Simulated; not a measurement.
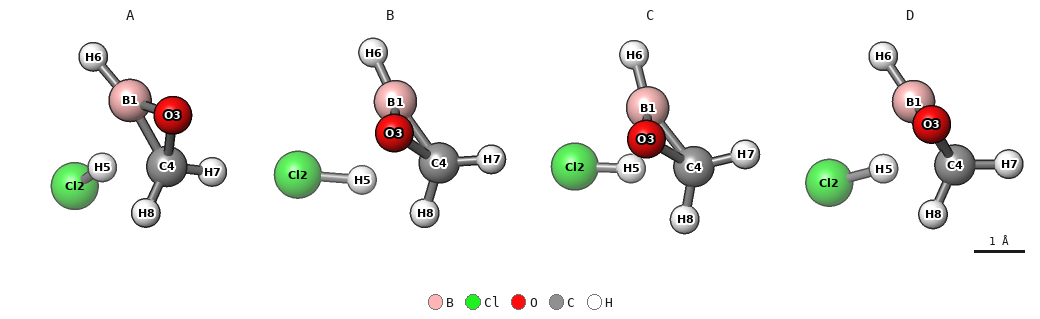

4 geometries from one relaxation of CH$_{4}$BClO (started from a transition state, displaced along its imaginary mode), in shuffled order. The picture is a ball-and-stick view, seen from a free direction.

Method: RKS PBE0-D4/def2-TZVP. (force threshold 0.005 eV/Å; at most 200 steps)

Order the frames from highest to lowest energy.

Answer. C, B, D, A. They are steps 0, 4, 11, 22, at +17.7 kcal/mol, +1.79 kcal/mol, +0.79 kcal/mol relative to the last. Over 21 accepted moves (22 points after the start) the energy falls by 17.7 kcal/mol. The largest force component goes from 4.4 to 0.0036 eV/Å. The line search rejected the trial step at point 9 of the run, counted from 0. Cl2 moves most after the best rigid fit: 1.19 Å. By element the largest moves are Cl 1.19 Å, O 1.07 Å, H 0.78 Å, B 0.43 Å, C 0.18 Å. Near-neighbour distances that change, for instance: B1–Cl2 2.486 → 3.697 Å, Cl2–H5 1.170 → 1.291 Å, B1–H6 1.200 → 1.182 Å, O3–C4 1.482 → 1.494 Å. Bond angles that change, for instance: C4–B1–H6 151.9° → 158.8°, B1–C4–H7 115.5° → 122.3°, B1–C4–H8 129.1° → 122.3°. Among other motions, torsion angles change about B1–O3 by about 25°. Cost: 74 s on 2 threads of Arm Neoverse V1 (shared host).
